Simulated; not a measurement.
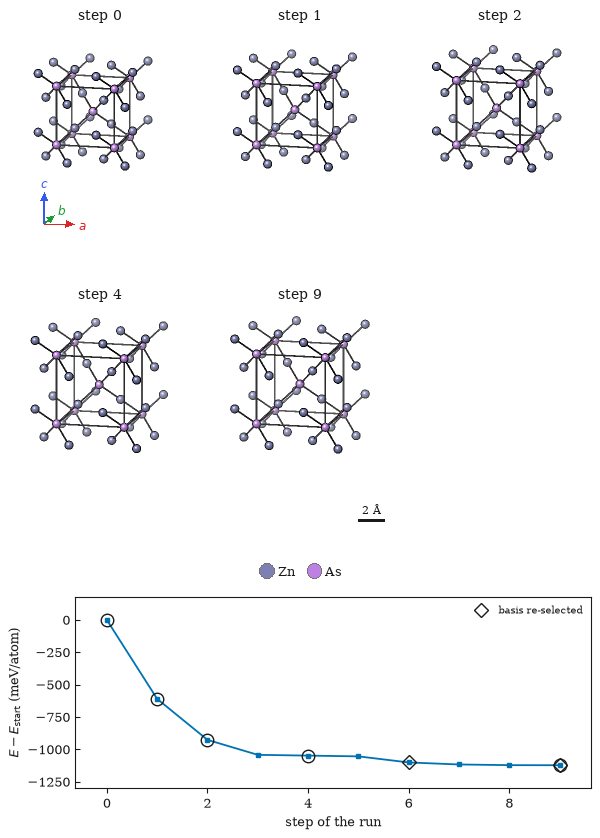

Frames of a relaxation of solid Zn₂As (a generated structure, set up in Pn-3m) (coarse preliminary run), marked on the history of the run. A ball-and-stick model of the cell of the calculation, seen slightly off an axis.

Level of theory: DFT PBE, scalar-relativistic, plane waves, PAW.

The input:
```yaml
crystal:
  lattice:
    - [4.66886742, 0.0, 0.0]
    - [0.0, 4.66886742, 0.0]
    - [0.0, 0.0, 4.66886742]
  atoms:
    - { symbol: Zn, position: [0.25, 0.25, 0.25] }
    - { symbol: Zn, position: [0.75, 0.75, 0.25] }
    - { symbol: Zn, position: [0.75, 0.25, 0.75] }
    - { symbol: Zn, position: [0.25, 0.75, 0.75] }
    - { symbol: As, position: [0.0, 0.0, 0.0] }
    - { symbol: As, position: [0.5, 0.5, 0.5] }
basis:
  ecutwfc: 420
kpoints:
  mp_grid: { grid: [4, 4, 4] }
hamiltonian:
  xc: pbe
scf:
  occupations: { method: gaussian, width: 0.1 }
  lower_state_search: "off"
output:
  forces: true
  stress: true
  eigenvalues: true
relax:
  adjacent_minimum: "off"
  f_tol: 0.04
  max_steps: 70
  cell: { stress_tol: 0.4 }
```

Launched with:
```bash
dft run input.yaml --threads 1 --pin off --max-ram 2048MiB --backend cpu --events-out ev --progress --plain --runs-dir out
```

Question: What happens along the run?

Answer: No atom moves by more than 0.005 Å relative to the cell. The drawn cell changes as follows: a = b = c 4.669 → 5.550 Å (+18.9 %); the volume changes by +68.0 %. Among the contacts that change: Zn1–As5 2.022 → 2.403 Å. The space group stays Pn-3m (No. 224). After 7 accepted moves (9 points after the start) the energy has fallen by 1122 meV per atom. All forces vanish by symmetry, so only the cell relaxes. The pressure goes from 51.70 to 0.19 GPa. The SCF was repeated twice at an unchanged geometry on a basis and grid sized afresh for the cell, which shifted the energy by 46.9 meV per atom at most. Energy changes below include the shifts from bases selected anew. From step 0 to 1: volume +15.3 %, energy −609 meV per atom. From step 1 to 2: volume +14.6 %, energy −316 meV per atom. From step 2 to 4: volume +20.8 %, energy −122 meV per atom. From step 4 to 9: volume +5.2 %, energy −74.3 meV per atom.

| step | E − E(0), meV/atom | pressure, GPa | volume, Å³/atom | note |
| --- | --- | --- | --- | --- |
| 0 | 0.00 | 51.70 | 16.962 |  |
| 1 | -609.21 | 26.14 | 19.566 |  |
| 2 | -925.60 | 11.04 | 22.423 |  |
| 3 | -1041.25 | 3.35 | 25.096 |  |
| 4 | -1047.26 | -2.19 | 27.096 |  |
| 5 | -1053.13 | 0.05 | 26.267 |  |
| 6 | -1100.00 | 3.14 | 26.267 | same geometry, new basis |
| 7 | -1115.71 | 1.49 | 27.397 |  |
| 8 | -1120.92 | 0.22 | 28.496 |  |
| 9 | -1121.53 | 0.19 | 28.496 | same geometry, new basis |

Timing: the PBE cell relaxation behind this (6 atoms in its input) needed 38 s of wall time on one thread of Arm Neoverse V2, with a peak memory of 0.44 GiB. The host was shared, so the time is rough. The program was a development build.
